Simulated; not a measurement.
## Geometry relaxation, with input and output: ZnNH₅O₂ (part 1 of 2)

ZnNH₅O₂, computed with RKS PBE0-D4/def2-SVP.

The input holds or restrains some coordinates. It belongs to a series of runs on one base structure; here: pulled along the bonds that form and break, towards end A. Figures and captions count atoms from 1; the log counts them from 0 in places.

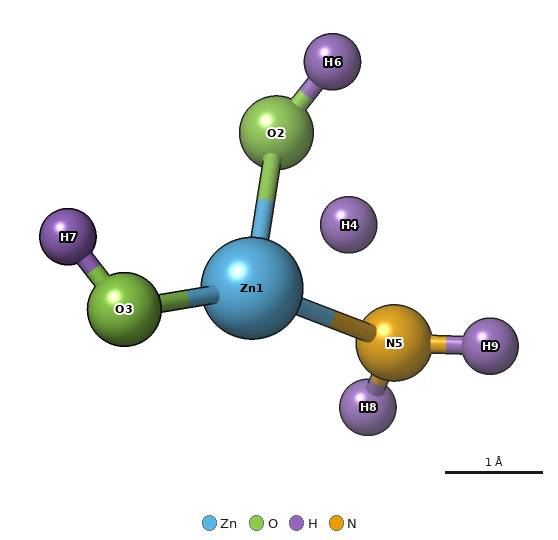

**Figure 1.** The starting structure (ball-and-stick view, seen at an oblique angle; atoms are numbered from 1 in the order of the input). Sticks mark near contacts.

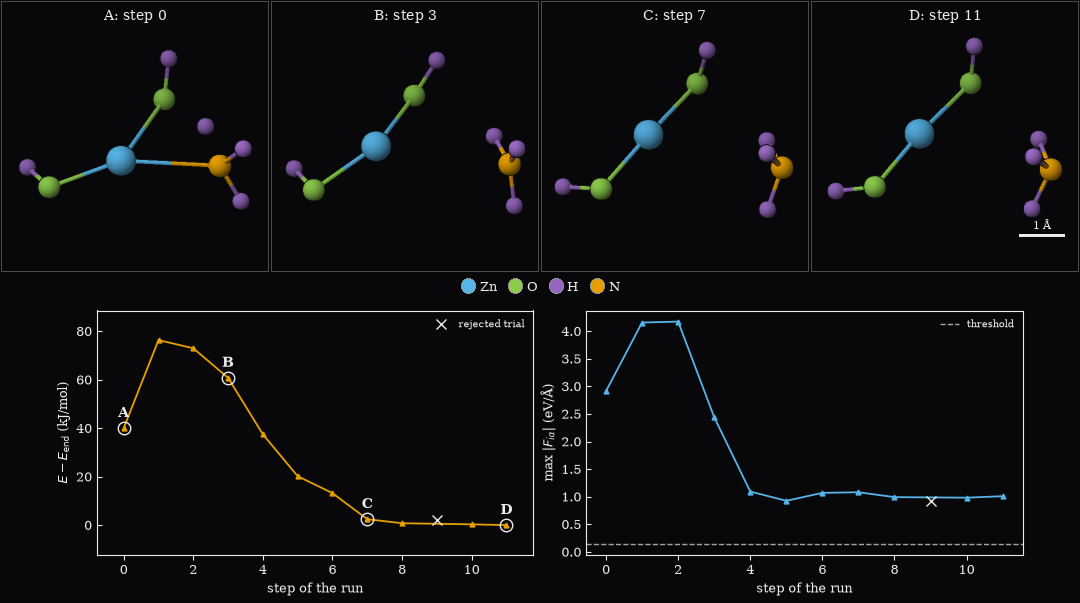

**Figure 2.** Frames of the restrained relaxation (ball-and-stick view, seen at a tilt) above the curves, on which the letters mark them (the first geometry is step 0 here and step 1 in the log).

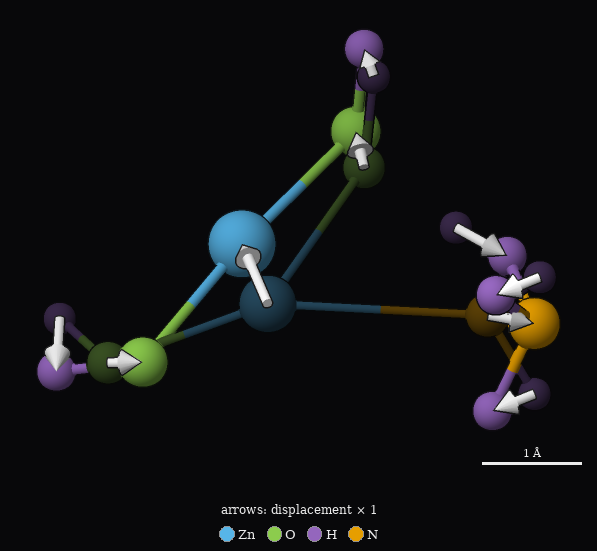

**Figure 3.** Start (faint) and end (solid) with the displacements as white arrows, at true length (ball-and-stick view, seen at a tilt). The two geometries are laid on each other by the best rigid fit. Over 11 geometry steps the energy falls by 40.0 kJ/mol. The largest force component goes from 2.9 to 1 eV/Å. The line search rejected the trial step at point 9 (counted from 0) and went back. Zn1 moves most after the best rigid fit: 1.01 Å. By element the largest moves are Zn 1.01 Å, H 0.70 Å, N 0.48 Å, O 0.44 Å. Among the contacts that change: Zn1–N5 2.252 → 3.223 Å, Zn1–O2 2.197 → 1.842 Å, H4–N5 1.342 → 1.022 Å, Zn1–O3 1.739 → 1.768 Å. New bonds form: H4–N5 (1.34 → 1.02 Å). Bonds break: Zn1–N5 (2.25 → 3.22 Å). Among the angles that change: O2–Zn1–O3 127.1° → 175.2°, Zn1–O2–H6 120.9° → 112.1°, Zn1–O3–H7 111.0° → 114.6°. (Atoms are counted from 1 in the order of the input.)

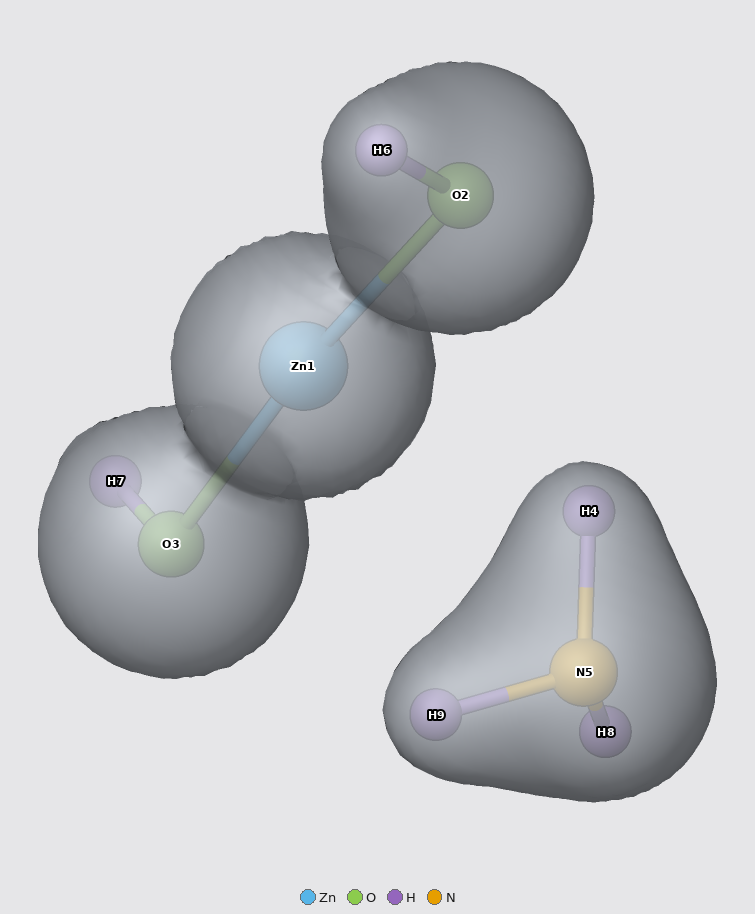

**Figure 4.** Isosurface of the total electron density at 0.6 e/Å³ (grey), seen at an oblique angle. At this value the surface falls into two separate pieces. It is pinched off along the Zn···H (2.72 Å) contacts. On the grid the lowest density along these lines, outside the cores, is 0.08 e/Å³ (Zn···H, 2.72 Å), 0.87 e/Å³ (Zn–O, 1.77 Å), 2.3 e/Å³ (O–H, 0.96 Å) and 0.74 e/Å³ (Zn–O, 1.84 Å).

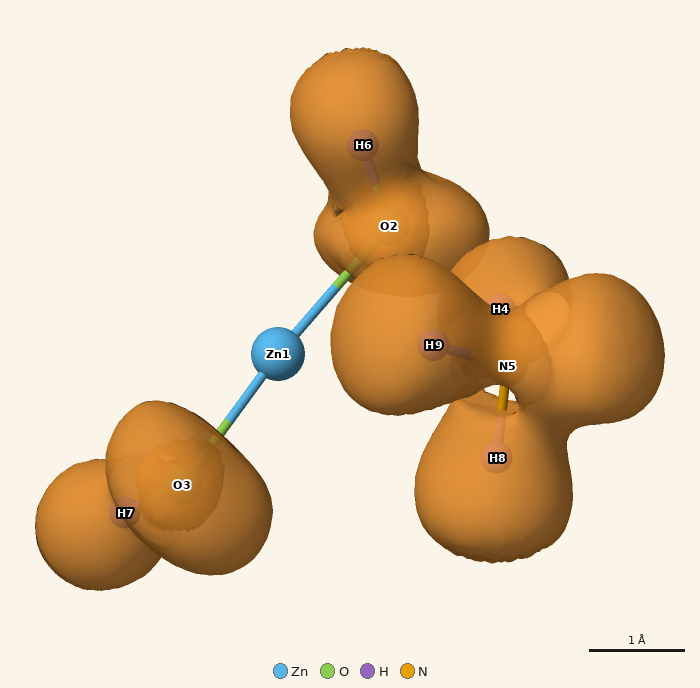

**Figure 5.** Isosurface of the ELF at 0.75 (orange), seen at a tilt. Core shells and regions of very low density are left out. Values along some short contacts: Zn–O (1.77 Å): the ELF peaks at about 0.85 in the valence shell of O, 0.6 Å from its nucleus, and is about 0.20 at the midpoint.

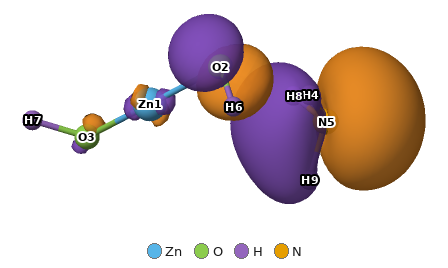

**Figure 6.** The HOMO at ±0.1 Å⁻³ᐟ² (orange and purple are the two phases), seen from the side. Its energy is −7.09 eV.

The input that produced these results follows, with the program's output.

## Input
```yaml
crystal:
  periodic: [false, false, false]
  atoms:
    - { symbol: Zn, position_ang: [-0.6618, 0.3497, -0.6829] }
    - { symbol: O, position_ang: [1.4488, 0.2735, -0.079] }
    - { symbol: O, position_ang: [-1.2874, 0.6459, -2.2783] }
    - { symbol: H, position_ang: [0.795, -0.3526, 0.8237] }
    - { symbol: "N", position_ang: [-0.4092, -0.7377, 1.273] }
    - { symbol: H, position_ang: [1.8625, 1.0174, 0.3608] }
    - { symbol: H, position_ang: [-0.5868, 0.9005, -2.8799] }
    - { symbol: H, position_ang: [-0.5104, -1.7407, 1.2901] }
    - { symbol: H, position_ang: [-0.6505, -0.3561, 2.1725] }
basis:
  gaussian: { orbitals: def2-SVP }
hamiltonian:
  xc: pbe0
  dispersion: d4
relax:
  f_tol: 0.15
  max_steps: 25
  restrain:
    - { distance: [0, 4], at: 3.23, k: 30.0 }
    - { distance: [3, 1], at: 2.27, k: 30.0 }
    - { distance: [0, 1], at: 1.88, k: 30.0 }
    - { distance: [3, 4], at: 1.02, k: 30.0 }
output:
  orbitals: {}
```

Launched with:
```bash
dft run input.yaml --threads 2 --pin off --max-ram 3072MiB --backend cpu --events-out ev --progress --plain --runs-dir out
```

## Log
```
The last accepted step is kept in [file] (removed where the run ends without a failure and the disk answers)
Engine: dft, x86_64-unknown-linux-gnu
Functional definition: PBE0
  parameter a = 0.25
  parameter kappa = 0.804
  parameter beta = 0.06672455060314922
  exchange = (1 - a)*pbe_x(kappa = kappa, mu = beta*pi^2/3) + a*exact_x
  correlation = pbe_c(beta = beta)
1033 factors; integrals over basis functions are off by at most 3.2e-4 eV
mean field evaluation 1: about -54047.9116 eV, gradient 8.6e1 eV
mean field evaluation 2: about -54022.4499 eV, gradient 1.4e2 eV
mean field evaluation 4: about -54061.0058 eV, gradient 8.8e0 eV
mean field evaluation 8: about -54061.2280 eV, gradient 1.5e-1 eV
mean field evaluation 16: about -54061.2281 eV, gradient 8.3e-6 eV
mean field -54061.22807170 eV, -1986.7134876185 hartree, gradient 8.3e-6 eV, S^2 0.000000; 0 other end points of the search recorded, 0 dependent functions left out
the calculation of the forces begins
reference -54061.22810749 eV, -1986.7134889338 hartree; 29, 29 occupied and 69, 69 virtual orbitals, 1033 factors
relax step   1: F+E_penalty+E_count = -54061.33160038 eV  Δ(F+E_penalty+E_count) = +0.000e0 eV  max|allowed force component| = 2.913e0 eV/Å  E_restraint = 32.15073784 eV  max|allowed force component, restraints' pulls added| = 2.450e1 eV/Å  Δτ_max = 0.0000 Å  (27 SCF iters, accepted)
  distance Zn 0 - N 4 = 2.2521 Å
  distance H 3 - O 1 = 1.2784 Å
  distance Zn 0 - O 1 = 2.1966 Å
  distance H 3 - N 4 = 1.3417 Å
these checks for a lower state are left out or cut short: starts, cluster_reference, orbital_swaps, neighbouring_geometries, increment
1033 factors; integrals over basis functions are off by at most 5.8e-4 eV
mean field -54060.85362305 eV, -1986.6997268844 hartree, gradient 1.0e-5 eV, S^2 0.000000; 0 other end points of the search recorded, 0 dependent functions left out
[... from here on the field's lines of each further geometry are left out, up to the last ...]
relax step   2: F+E_penalty+E_count = -54060.95532215 eV  Δ(F+E_penalty+E_count) = +3.763e-1 eV  max|allowed force component| = 4.156e0 eV/Å  E_restraint = 14.51310059 eV  max|allowed force component, restraints' pulls added| = 1.712e1 eV/Å  Δτ_max = 0.1949 Å  (37 SCF iters, accepted)
relax step   3: F+E_penalty+E_count = -54060.99021771 eV  Δ(F+E_penalty+E_count) = -3.490e-2 eV  max|allowed force component| = 4.173e0 eV/Å  E_restraint = 4.74114468 eV  max|allowed force component, restraints' pulls added| = 9.086e0 eV/Å  Δτ_max = 0.1948 Å  (32 SCF iters, accepted)
relax step   4: F+E_penalty+E_count = -54061.11680090 eV  Δ(F+E_penalty+E_count) = -1.266e-1 eV  max|allowed force component| = 2.441e0 eV/Å  E_restraint = 0.41583445 eV  max|allowed force component, restraints' pulls added| = 3.354e0 eV/Å  Δτ_max = 0.1947 Å  (30 SCF iters, accepted)
relax step   5: F+E_penalty+E_count = -54061.35838231 eV  Δ(F+E_penalty+E_count) = -2.416e-1 eV  max|allowed force component| = 1.094e0 eV/Å  E_restraint = 0.02847139 eV  max|allowed force component, restraints' pulls added| = 1.190e0 eV/Å  Δτ_max = 0.1975 Å  (31 SCF iters, accepted)
relax step   6: F+E_penalty+E_count = -54061.53731261 eV  Δ(F+E_penalty+E_count) = -1.789e-1 eV  max|allowed force component| = 9.255e-1 eV/Å  E_restraint = 0.02383444 eV  max|allowed force component, restraints' pulls added| = 8.142e-1 eV/Å  Δτ_max = 0.2000 Å  (30 SCF iters, accepted)
relax step   7: F+E_penalty+E_count = -54061.60982914 eV  Δ(F+E_penalty+E_count) = -7.252e-2 eV  max|allowed force component| = 1.070e0 eV/Å  E_restraint = 0.01405810 eV  max|allowed force component, restraints' pulls added| = 8.281e-1 eV/Å  Δτ_max = 0.1911 Å  (30 SCF iters, accepted)
relax step   8: F+E_penalty+E_count = -54061.72128056 eV  Δ(F+E_penalty+E_count) = -1.115e-1 eV  max|allowed force component| = 1.081e0 eV/Å  E_restraint = 0.01973094 eV  max|allowed force component, restraints' pulls added| = 3.918e-1 eV/Å  Δτ_max = 0.2000 Å  (29 SCF iters, accepted)
relax step   9: F+E_penalty+E_count = -54061.73846597 eV  Δ(F+E_penalty+E_count) = -1.719e-2 eV  max|allowed force component| = 9.925e-1 eV/Å  E_restraint = 0.02228746 eV  max|allowed force component, restraints' pulls added| = 9.666e-2 eV/Å  Δτ_max = 0.1999 Å  (29 SCF iters, accepted)
relax step  10: F+E_penalty+E_count = -54061.72597442 eV  Δ(F+E_penalty+E_count) = +1.249e-2 eV  max|allowed force component| = 9.270e-1 eV/Å  E_restraint = 0.02234223 eV  max|allowed force component, restraints' pulls added| = 7.306e-1 eV/Å  Δτ_max = 0.1949 Å  (30 SCF iters, rejected (line search))
relax step  11: F+E_penalty+E_count = -54061.74330013 eV  Δ(F+E_penalty+E_count) = -4.834e-3 eV  max|allowed force component| = 9.824e-1 eV/Å  E_restraint = 0.02161703 eV  max|allowed force component, restraints' pulls added| = 1.698e-1 eV/Å  Δτ_max = 0.0953 Å  (31 SCF iters, accepted)
the calculation of the forces begins
reference -54061.65129876 eV, -1986.7290409260 hartree; 29, 29 occupied and 69, 69 virtual orbitals, 1033 factors
```

The PBE0-D4/def2-SVP relaxation behind this (9 atoms in its input) took 42 s (wall time) on 2 threads of Intel Xeon at 2.7 GHz, with a peak memory of 0.23 GiB. The host was shared, so the time is rough. The program was a development build.
